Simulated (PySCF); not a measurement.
## NMR shielding calculation of CH3NO2Si

System: CH3NO2Si, SMILES N#C[SiH](O)O.
Method: GIAO KT2/pcSseg-2 NMR shielding, non-relativistic, gas phase (PySCF 2.14.0).

The geometry comes from this level: PBE0-D3(BJ)/def2-SVP. Figures and captions count atoms from 1; the log counts them from 0 in places.

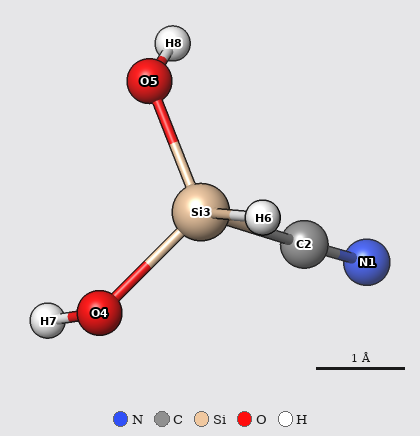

The input geometry (ball-and-stick view, seen at a tilt; atoms are numbered from 1 in the order of the input). Bond lengths as drawn: C–N 1.16 Å, C–Si 1.87 Å, H–O 0.96 Å, H–Si 1.47 Å and O–Si 1.64 to 1.65 Å.

## Input file
```
{"job": {"kind": "nmr", "xc": "KT2", "basis": "pcSseg-2", "pop": false}, "charge": 0, "multiplicity": 1}
N      2.478950     0.838482    -0.365233
C      1.439092     0.449709    -0.029768
Si    -0.262628    -0.148773     0.464958
O     -0.483329    -1.683541    -0.075722
O     -1.311338     0.934412    -0.200462
H     -0.364757    -0.204779     1.931974
H     -0.484623    -1.841536    -1.024784
H     -0.957233     1.635341    -0.755108
```

The first line tells a small driver script what to run in PySCF; the rest is the geometry in Å.

Run as:
```bash
OMP_NUM_THREADS=1 python <driver script> task.json out
```

## Log
```
coarse grid: 7808 points
cycle   1  E = -540.7618200145  dE =  6.744e-01  |g| = 1.212e+00  |ddm| = 2.205e+00
cycle   2  E = -539.5479043171  dE =  1.214e+00  |g| = 2.668e+00  |ddm| = 2.654e+00
cycle   3  E = -541.0012533346  dE = -1.453e+00  |g| = 3.400e-01  |ddm| = 2.239e+00
cycle   4  E = -541.0039403369  dE = -2.687e-03  |g| = 3.354e-01  |ddm| = 3.229e-01
cycle   5  E = -541.0283597959  dE = -2.442e-02  |g| = 8.557e-02  |ddm| = 1.932e-01
cycle   6  E = -541.0301693301  dE = -1.810e-03  |g| = 1.014e-02  |ddm| = 6.774e-02
cycle   7  E = -541.0301883032  dE = -1.897e-05  |g| = 5.310e-03  |ddm| = 1.114e-02
cycle   8  E = -541.0301928475  dE = -4.544e-06  |g| = 2.728e-03  |ddm| = 4.619e-03
final grid: 72664 points
cycle   9  E = -541.0586044523  dE = -3.182e-04  |g| = 1.506e-02  |ddm| = 1.058e-01
cycle  10  E = -541.0585196075  dE =  8.484e-05  |g| = 2.422e-02  |ddm| = 2.110e-02
cycle  11  E = -541.0586096250  dE = -9.002e-05  |g| = 1.052e-02  |ddm| = 1.658e-02
cycle  12  E = -541.0586306823  dE = -2.106e-05  |g| = 3.945e-03  |ddm| = 5.736e-03
cycle  13  E = -541.0586338146  dE = -3.132e-06  |g| = 7.410e-04  |ddm| = 2.120e-03
cycle  14  E = -541.0586339407  dE = -1.260e-07  |g| = 1.274e-04  |ddm| = 5.924e-04
cycle  15  E = -541.0586339417  dE = -9.919e-10  |g| = 1.020e-04  |ddm| = 1.175e-04
cycle  16  E = -541.0586339438  dE = -2.075e-09  |g| = 4.698e-06  |ddm| = 6.391e-05
cycle  17  E = -541.0586339438  dE = -8.981e-12  |g| = 6.701e-07  |ddm| = 4.944e-06
```

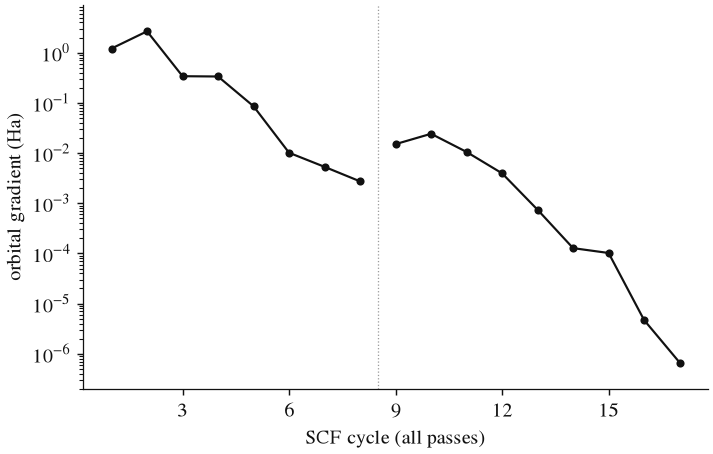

Convergence of the self-consistent field: orbital gradient against the SCF cycle. The dotted line marks the change from a coarse to the final integration grid. The first 8 cycles use a coarse grid, the final grid takes over at cycle 9, and the field converges after 17 cycles in all.

```
converged SCF energy = -541.0586339438

GIAO shielding tensors (ppm)
atom      isotropic    diamagn.    paramagn.     s11        s22        s33       span
  0 N      -67.641     327.648    -395.289   -253.490   -240.037    290.603    544.093
  1 C       64.872     265.495    -200.623    -48.242    -43.641    286.498    334.740
  2 Si     410.403     877.321    -466.918    346.643    433.636    450.931    104.287
  3 O      249.044     384.292    -135.248    192.563    275.481    279.088     86.526
  4 O      248.083     386.328    -138.245    186.672    263.670    293.906    107.233
  5 H       26.373      27.776      -1.404     23.465     24.046     31.608      8.143
  6 H       29.077      31.086      -2.009     22.724     24.313     40.196     17.472
  7 H       28.666      31.647      -2.981     22.251     24.148     39.598     17.347
```

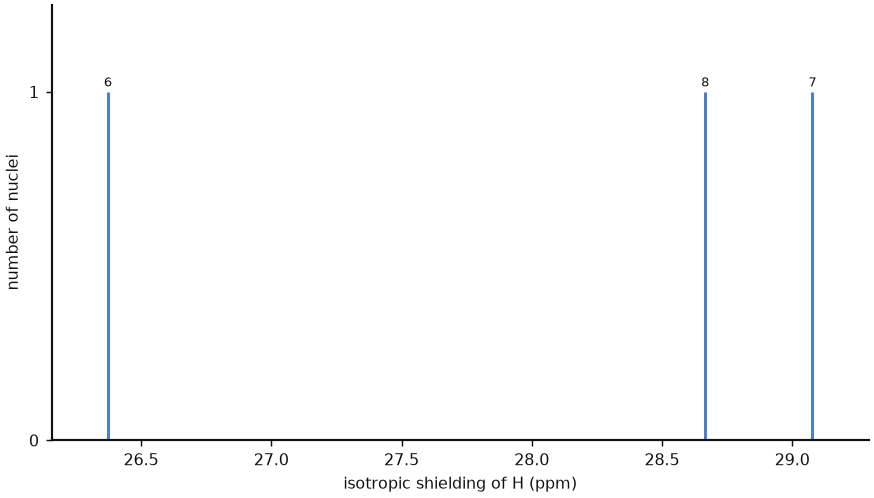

Isotropic shieldings of the hydrogen nuclei in this fixed geometry, labelled by atom number; shielding grows to the right, so chemical shift grows to the left. The least shielded is H6 (26.4 ppm), the most shielded H7 (29.1 ppm).

## Summary

| quantity | value |
| --- | --- |
| outcome | converged |
| total energy | −541.058634 hartree |
| HOMO | −8.29 eV |
| LUMO | −1.95 eV |
| dipole moment | 2.23 D |
| isotropic shielding, N | −67.6 ppm |
| isotropic shielding, C | 64.9 ppm |
| isotropic shielding, Si | 410.4 ppm |
| isotropic shielding, O | 248.1 to 249.0 ppm |
| isotropic shielding, H | 26.4 to 29.1 ppm |
| hardware | 1 CPU thread, shared host |
| wall time | 28 s |
| peak memory | 0.71 GiB |

Hardware: one thread of Arm Neoverse V1. The machine was shared with other jobs.
